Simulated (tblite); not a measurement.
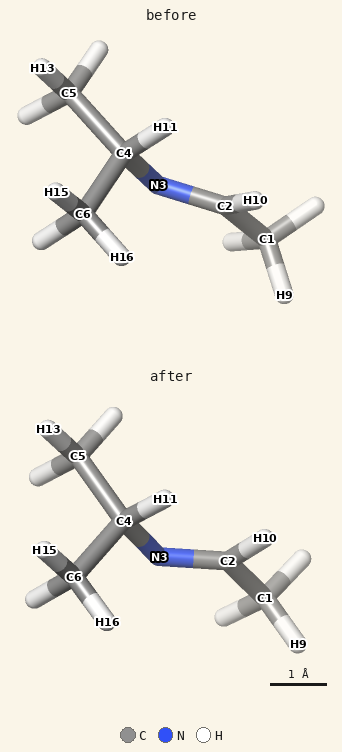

The structure of C5H11N before (top) and after (bottom) a relaxation, at one scale.

Style: stick. Shown from a free direction.

Computed with tblite, GFN2-xTB geometry optimisation, gas phase. 

Question: Summarise the run.

Answer: The atom that moves furthest after the best rigid fit is an H atom (0.50 Å). By element the largest moves are H 0.50 Å, N 0.27 Å, C 0.18 Å. Some distances before and after: C–N 1.483 → 1.436 Å, C–N 1.286 → 1.252 Å, C–C 1.513 → 1.487 Å, C–H 1.103 → 1.086 Å. Among the angles between lasting bonds that change: C–N–C 113.6° → 120.9°, C–C–H 111.7° → 109.5°, C–C–N 119.4° → 121.6°. Among other motions, groups turn about C–N by about 25°. Over 79 geometry steps the energy falls by 15.6 kJ/mol.
